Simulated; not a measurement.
## Geometry relaxation, with input and output: SnH$_{2}$Cl$_{2}$

System: SnH$_{2}$Cl$_{2}$.
Method: RKS PBE0-D4/def2-SVP.

The input holds or restrains some coordinates. It belongs to a series of runs on one base structure; here: pulled along the bonds that form and break, towards end B. Figures and captions count atoms from 1; the log counts them from 0 in places.

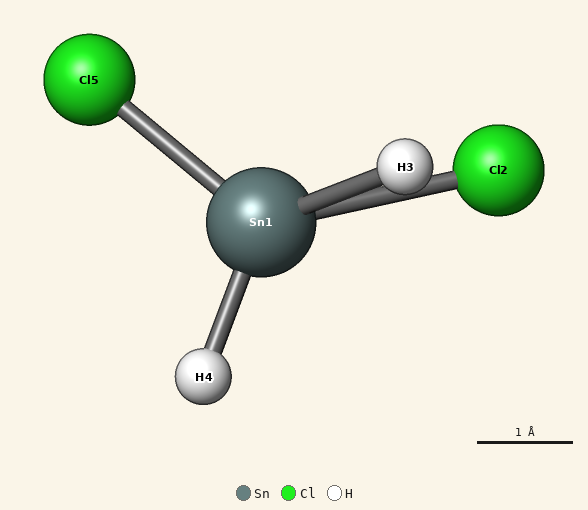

**Figure 1.** The input geometry (ball-and-stick view, seen at an oblique angle; atoms are numbered from 1 in the order of the input). Sticks mark near contacts.

### Results in brief

| quantity | value |
| --- | --- |
| outcome | converged under the restraints of the input |
| total energy | −30894.2255 eV |
| mean-field energy | −30894.1275 eV |
| largest force (length of the vector) at the end, held atoms and coordinates included | 1.190 eV/Å |
| hardware | 1 thread of Arm Neoverse V2, 24 GiB of memory available, shared host |
| wall time | 22 s |
| peak memory | 0.15 GiB |

### Input file
```yaml
crystal:
  periodic: [false, false, false]
  atoms:
    - { symbol: Sn, position_ang: [0.0, 0.0, 0.0] }
    - { symbol: Cl, position_ang: [1.5152, 0.0, 2.1251] }
    - { symbol: H, position_ang: [1.9164, 0.0, 0.3021] }
    - { symbol: H, position_ang: [-0.8195, 1.4198, -0.5794] }
    - { symbol: Cl, position_ang: [-1.1351, -1.9666, -0.8025] }
basis:
  gaussian: { orbitals: def2-SVP }
hamiltonian:
  xc: pbe0
  dispersion: d4
relax:
  f_tol: 0.15
  max_steps: 25
  restrain:
    - { distance: [1, 2], at: 1.37, k: 30.0 }
    - { distance: [0, 1], at: 3.61, k: 30.0 }
    - { distance: [0, 2], at: 2.94, k: 30.0 }
```

Launched with:
```bash
dft run input.yaml --threads 1 --pin off --max-ram 2048MiB --backend cpu --events-out ev --progress --plain --runs-dir out
```

### The program's output
```
The last accepted step is kept in [file] (removed where the run ends without a failure and the disk answers)
Engine: dft, aarch64-unknown-linux-gnu
Functional definition: PBE0
  parameter a = 0.25
  parameter kappa = 0.804
  parameter beta = 0.06672455060314922
  exchange = (1 - a)*pbe_x(kappa = kappa, mu = beta*pi^2/3) + a*exact_x
  correlation = pbe_c(beta = beta)
823 factors; integrals over basis functions are off by at most 3.9e-4 eV
mean field evaluation 1: about -30891.2418 eV, gradient 2.0e1 eV
mean field evaluation 2: about -30888.2421 eV, gradient 3.7e1 eV
mean field evaluation 4: about -30892.5223 eV, gradient 1.8e0 eV
mean field evaluation 8: about -30892.5587 eV, gradient 5.1e-2 eV
mean field evaluation 16: about -30892.5587 eV, gradient 4.8e-5 eV
mean field -30892.55869396 eV, -1135.2805922748 hartree, gradient 4.8e-5 eV, S^2 0.000000; 0 other end points of the search recorded, 0 dependent functions left out
the calculation of the forces begins
reference -30892.55871982 eV, -1135.2805932249 hartree; 29, 29 occupied and 43, 43 virtual orbitals, 823 factors
relax step   1: F+E_penalty+E_count = -30892.66087958 eV  Δ(F+E_penalty+E_count) = +0.000e0 eV  max|allowed force component| = 2.838e0 eV/Å  E_restraint = 33.69885146 eV  max|allowed force component, restraints' pulls added| = 4.421e1 eV/Å  Δτ_max = 0.0000 Å  (28 SCF iters, accepted)
  distance Cl 1 - H 2 = 1.8666 Å
  distance Sn 0 - Cl 1 = 2.6100 Å
  distance Sn 0 - H 2 = 1.9401 Å
these checks for a lower state are left out or cut short: starts, cluster_reference, orbital_swaps, neighbouring_geometries, increment
823 factors; integrals over basis functions are off by at most 5.3e-4 eV
mean field -30891.82347800 eV, -1135.2535735864 hartree, gradient 2.3e-5 eV, S^2 0.000000; 0 other end points of the search recorded, 0 dependent functions left out
the calculation of the forces begins
reference -30891.82350350 eV, -1135.2535745234 hartree; 29, 29 occupied and 43, 43 virtual orbitals, 823 factors
relax step   2: F+E_penalty+E_count = -30891.93043122 eV  Δ(F+E_penalty+E_count) = +7.304e-1 eV  max|allowed force component| = 4.529e0 eV/Å  E_restraint = 19.11774566 eV  max|allowed force component, restraints' pulls added| = 3.017e1 eV/Å  Δτ_max = 0.1950 Å  (37 SCF iters, accepted)
  distance Cl 1 - H 2 = 1.8206 Å
  distance Sn 0 - Cl 1 = 2.8672 Å
  distance Sn 0 - H 2 = 2.2191 Å
these checks for a lower state are left out or cut short: starts, cluster_reference, orbital_swaps, neighbouring_geometries, increment
823 factors; integrals over basis functions are off by at most 4.0e-4 eV
mean field evaluation 32: about -30891.4336 eV, gradient 9.8e-6 eV
mean field -30891.43356453 eV, -1135.2392445307 hartree, gradient 1.0e-5 eV, S^2 0.000000; 0 other end points of the search recorded, 0 dependent functions left out
the calculation of the forces begins
reference -30891.43358973 eV, -1135.2392454568 hartree; 29, 29 occupied and 43, 43 virtual orbitals, 823 factors
relax step   3: F+E_penalty+E_count = -30891.54403272 eV  Δ(F+E_penalty+E_count) = +3.864e-1 eV  max|allowed force component| = 5.084e0 eV/Å  E_restraint = 7.78970128 eV  max|allowed force component, restraints' pulls added| = 1.664e1 eV/Å  Δτ_max = 0.1949 Å  (36 SCF iters, accepted)
  distance Cl 1 - H 2 = 1.6837 Å
  distance Sn 0 - Cl 1 = 3.1311 Å
  distance Sn 0 - H 2 = 2.5023 Å
these checks for a lower state are left out or cut short: starts, cluster_reference, orbital_swaps, neighbouring_geometries, increment
823 factors; integrals over basis functions are off by at most 7.2e-4 eV
mean field -30891.96561047 eV, -1135.2587968584 hartree, gradient 2.6e-5 eV, S^2 0.000000; 0 other end points of the search recorded, 0 dependent functions left out
the calculation of the forces begins
reference -30891.96563568 eV, -1135.2587977850 hartree; 29, 29 occupied and 43, 43 virtual orbitals, 823 factors
relax step   4: F+E_penalty+E_count = -30892.06969211 eV  Δ(F+E_penalty+E_count) = -5.257e-1 eV  max|allowed force component| = 4.994e0 eV/Å  E_restraint = 1.34740668 eV  max|allowed force component, restraints' pulls added| = 8.053e0 eV/Å  Δτ_max = 0.1949 Å  (32 SCF iters, accepted)
  distance Cl 1 - H 2 = 1.4729 Å
  distance Sn 0 - Cl 1 = 3.3812 Å
  distance Sn 0 - H 2 = 2.7760 Å
these checks for a lower state are left out or cut short: starts, cluster_reference, orbital_swaps, neighbouring_geometries, increment
823 factors; integrals over basis functions are off by at most 1.3e-3 eV
mean field -30893.26138654 eV, -1135.3064157506 hartree, gradient 1.3e-5 eV, S^2 0.000000; 0 other end points of the search recorded, 0 dependent functions left out
the calculation of the forces begins
reference -30893.26141217 eV, -1135.3064166924 hartree; 29, 29 occupied and 43, 43 virtual orbitals, 823 factors
relax step   5: F+E_penalty+E_count = -30893.35952837 eV  Δ(F+E_penalty+E_count) = -1.290e0 eV  max|allowed force component| = 2.944e0 eV/Å  E_restraint = 0.05776237 eV  max|allowed force component, restraints' pulls added| = 2.100e0 eV/Å  Δτ_max = 0.1944 Å  (28 SCF iters, accepted)
  distance Cl 1 - H 2 = 1.3236 Å
  distance Sn 0 - Cl 1 = 3.5688 Å
  distance Sn 0 - H 2 = 2.9393 Å
these checks for a lower state are left out or cut short: starts, cluster_reference, orbital_swaps, neighbouring_geometries, increment
823 factors; integrals over basis functions are off by at most 1.2e-3 eV
mean field -30893.83500924 eV, -1135.3274959961 hartree, gradient 9.2e-6 eV, S^2 0.000000; 0 other end points of the search recorded, 0 dependent functions left out
the calculation of the forces begins
reference -30893.83503481 eV, -1135.3274969356 hartree; 29, 29 occupied and 43, 43 virtual orbitals, 823 factors
relax step   6: F+E_penalty+E_count = -30893.93148903 eV  Δ(F+E_penalty+E_count) = -5.720e-1 eV  max|allowed force component| = 1.476e0 eV/Å  E_restraint = 0.00977444 eV  max|allowed force component, restraints' pulls added| = 8.523e-1 eV/Å  Δτ_max = 0.1947 Å  (30 SCF iters, accepted)
  distance Cl 1 - H 2 = 1.3454 Å
  distance Sn 0 - Cl 1 = 3.6097 Å
  distance Sn 0 - H 2 = 2.9333 Å
these checks for a lower state are left out or cut short: starts, cluster_reference, orbital_swaps, neighbouring_geometries, increment
823 factors; integrals over basis functions are off by at most 1.2e-3 eV
mean field -30894.07045812 eV, -1135.3361485830 hartree, gradient 1.8e-5 eV, S^2 0.000000; 0 other end points of the search recorded, 0 dependent functions left out
the calculation of the forces begins
reference -30894.07048368 eV, -1135.3361495221 hartree; 29, 29 occupied and 43, 43 virtual orbitals, 823 factors
relax step   7: F+E_penalty+E_count = -30894.16747822 eV  Δ(F+E_penalty+E_count) = -2.360e-1 eV  max|allowed force component| = 1.355e0 eV/Å  E_restraint = 0.01353374 eV  max|allowed force component, restraints' pulls added| = 5.963e-1 eV/Å  Δτ_max = 0.2000 Å  (28 SCF iters, accepted)
  distance Cl 1 - H 2 = 1.3404 Å
  distance Sn 0 - Cl 1 = 3.6148 Å
  distance Sn 0 - H 2 = 2.9386 Å
these checks for a lower state are left out or cut short: starts, cluster_reference, orbital_swaps, neighbouring_geometries, increment
823 factors; integrals over basis functions are off by at most 1.2e-3 eV
mean field evaluation 64: about -30894.1101 eV, gradient 2.3e-1 eV
mean field -30894.12743553 eV, -1135.3382424641 hartree, gradient 2.1e-5 eV, S^2 0.000000; 0 other end points of the search recorded, 0 dependent functions left out
the calculation of the forces begins
reference -30894.12746093 eV, -1135.3382433976 hartree; 29, 29 occupied and 43, 43 virtual orbitals, 823 factors
relax step   8: F+E_penalty+E_count = -30894.22544709 eV  Δ(F+E_penalty+E_count) = -5.797e-2 eV  max|allowed force component| = 1.149e0 eV/Å  E_restraint = 0.02245225 eV  max|allowed force component, restraints' pulls added| = 8.150e-2 eV/Å  Δτ_max = 0.1405 Å  (28 SCF iters, accepted)
  distance Cl 1 - H 2 = 1.3314 Å
  distance Sn 0 - Cl 1 = 3.6074 Å
  distance Sn 0 - H 2 = 2.9406 Å
```

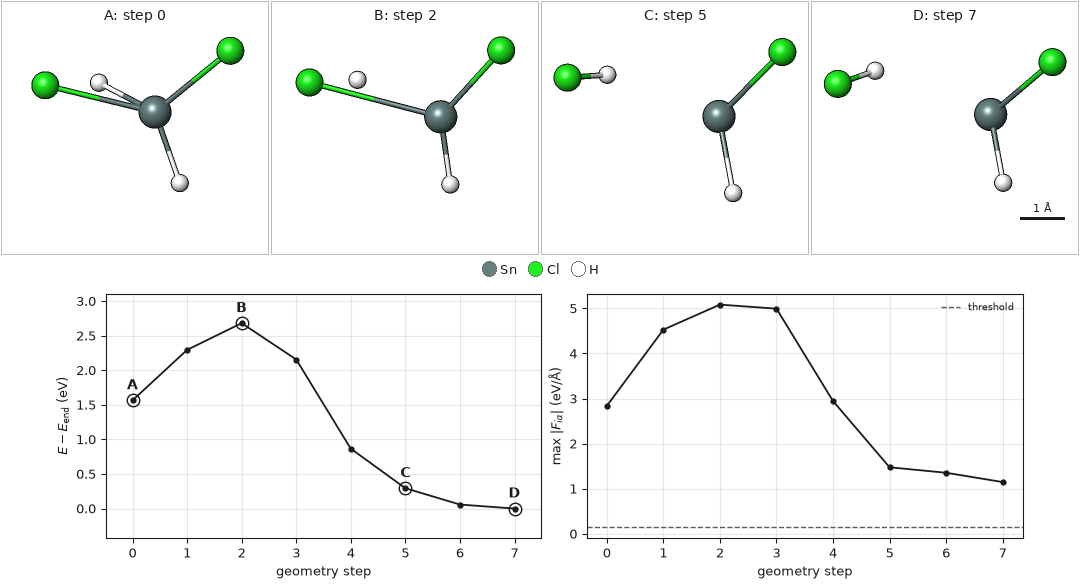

**Figure 2.** Frames of the restrained relaxation (ball-and-stick view, seen at a tilt) above the curves, on which the letters mark them (the first geometry is step 0 here and step 1 in the log).

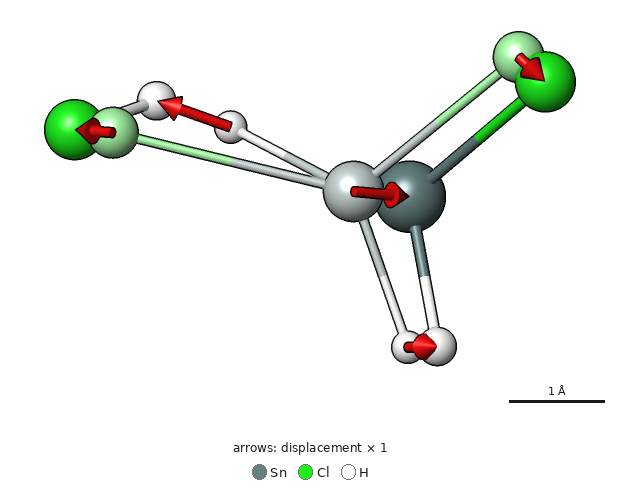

**Figure 3.** Start (faint) and end (solid) with the displacements as red arrows, at true length (ball-and-stick view, seen at a tilt). The two geometries are laid on each other by the best rigid fit. After 7 geometry steps the energy has fallen by 1.565 eV. Largest force component: 2.8 eV/Å at the start, 1.1 eV/Å at the end. H3 moves most after the best rigid fit: 0.84 Å. By element the largest moves are H 0.84 Å, Sn 0.74 Å, Cl 0.51 Å. Distances before and after: Sn1–H3 1.940 → 2.941 Å, Sn1–Cl2 2.610 → 3.607 Å, Cl2–H3 1.867 → 1.331 Å, Sn1–H4 1.739 → 1.789 Å. New bonds form: Cl2–H3 (1.87 → 1.33 Å). Bonds break: Sn1–Cl2 (2.61 → 3.61 Å), Sn1–H3 (1.94 → 2.94 Å). Among the angles that change: H4–Sn1–Cl5 109.5° → 94.1°. (Atoms are counted from 1 in the order of the input.)

```
823 factors; integrals over basis functions are off by at most 1.2e-3 eV
mean field -30894.12743553 eV, -1135.3382424641 hartree, gradient 2.1e-5 eV, S^2 0.000000; 1 other end points of the search recorded, 0 dependent functions left out
the calculation of the forces begins
reference -30894.12746093 eV, -1135.3382433976 hartree; 29, 29 occupied and 43, 43 virtual orbitals, 823 factors
Total energy: -30894.22547249 eV, -1135.3418452560 hartree
Atom 0 at    -0.025471     0.014759    -0.733708 Å, force    -0.051735     0.063478    -0.013560 eV/Å
Atom 1 at     2.008465     0.147363     2.242675 Å, force     0.217681    -0.220419    -1.148645 eV/Å
Atom 2 at     2.357653    -0.112037     0.984337 Å, force    -0.250152     0.209656     1.108087 eV/Å
Atom 3 at    -1.323145     1.232124    -0.550680 Å, force     0.069964    -0.053756     0.028333 eV/Å
Atom 4 at    -1.540501    -1.829010    -0.897325 Å, force     0.014242     0.001041     0.025785 eV/Å
Dipole moment:     0.502705     0.329698    -0.154466 e Å
```

### Trajectory as extended XYZ (Å, eV, eV/Å), 8 frames, from step=1 to step=8
```
5
Properties=species:S:1:pos:R:3:forces:R:3 step=1 energy=-30892.66088
Sn    0.0000    0.0000    0.0000    2.8377  -0.3510  -1.1089
Cl    1.5152    0.0000    2.1251   -0.7874   0.0846   1.2584
H     1.9164    0.0000    0.3021   -1.5544  -0.1889  -1.3545
H    -0.8195    1.4198   -0.5794   -0.5181  -0.0909   0.6221
Cl   -1.1351   -1.9666   -0.8025    0.0222   0.5462   0.5829
5
Properties=species:S:1:pos:R:3:forces:R:3 step=2 energy=-30891.93043
Sn   -0.1583   -0.0013   -0.1138    4.5285  -0.5994  -0.1154
Cl    1.5934    0.0005    2.1560    0.1365   0.1237  -0.4362
H     2.0046   -0.0010    0.3824   -1.9067  -0.1487   0.7025
H    -0.8248    1.4226   -0.5778   -1.6832   1.3853  -0.0616
Cl   -1.1379   -1.9676   -0.8015   -1.0751  -0.7609  -0.0893
5
Properties=species:S:1:pos:R:3:forces:R:3 step=3 energy=-30891.54403
Sn   -0.3042   -0.0071   -0.2430    5.0838  -0.2962   0.9614
Cl    1.7033    0.0018    2.1598    1.1359   0.1075  -2.1761
H     2.0794   -0.0017    0.5187   -1.6064  -0.1038   2.8392
H    -0.8466    1.4436   -0.5830   -2.5055   2.6379  -0.7589
Cl   -1.1549   -1.9835   -0.8073   -2.1078  -2.3453  -0.8656
5
Properties=species:S:1:pos:R:3:forces:R:3 step=4 energy=-30892.06969
Sn   -0.4159   -0.0094   -0.3710    4.9939   0.0246   1.4595
Cl    1.8434    0.0039    2.1445    1.0463   0.0664  -2.6535
H     2.1440   -0.0016    0.7026   -1.0049  -0.0656   3.1287
H    -0.8953    1.4930   -0.6019   -2.6556   2.7294  -0.9007
Cl   -1.1992   -2.0327   -0.8288   -2.3798  -2.7548  -1.0339
5
Properties=species:S:1:pos:R:3:forces:R:3 step=5 energy=-30893.35953
Sn   -0.3778   -0.0018   -0.4794    2.9441  -0.1407   0.5294
Cl    2.0013    0.0070    2.1807    0.2837   0.0382  -0.7511
H     2.2298   -0.0076    0.8770   -0.2510  -0.0445   0.9336
H    -1.0545    1.5592   -0.6557   -1.7002   0.7366  -0.3654
Cl   -1.3218   -2.1035   -0.8773   -1.2766  -0.5895  -0.3466
5
Properties=species:S:1:pos:R:3:forces:R:3 step=6 energy=-30893.93149
Sn   -0.2226    0.0023   -0.5398    0.7448   0.0961  -0.0712
Cl    2.0650    0.0149    2.2524    0.2935  -0.0073  -1.3971
H     2.3151   -0.0210    0.9310   -0.3000  -0.0006   1.4763
H    -1.2382    1.5082   -0.6954   -0.4348  -0.5387  -0.0183
Cl   -1.4423   -2.0513   -0.9029   -0.3036   0.4506   0.0104
5
Properties=species:S:1:pos:R:3:forces:R:3 step=7 energy=-30894.16748
Sn   -0.0858   -0.0052   -0.6396   -0.0948   0.0224  -0.1192
Cl    2.0555    0.0388    2.2724    0.2784  -0.0180  -1.3443
H     2.3723   -0.0029    0.9707   -0.3020   0.0090   1.3550
H    -1.3146    1.3285   -0.6526    0.0418  -0.3447   0.0435
Cl   -1.5503   -1.9061   -0.9056    0.0765   0.3312   0.0650
5
Properties=species:S:1:pos:R:3:forces:R:3 step=8 energy=-30894.22545
Sn   -0.0255    0.0148   -0.7337   -0.0517   0.0635  -0.0136
Cl    2.0085    0.1474    2.2427    0.2177  -0.2204  -1.1486
H     2.3577   -0.1120    0.9843   -0.2502   0.2097   1.1081
H    -1.3231    1.2321   -0.5507    0.0700  -0.0538   0.0283
Cl   -1.5405   -1.8290   -0.8973    0.0142   0.0010   0.0258
```
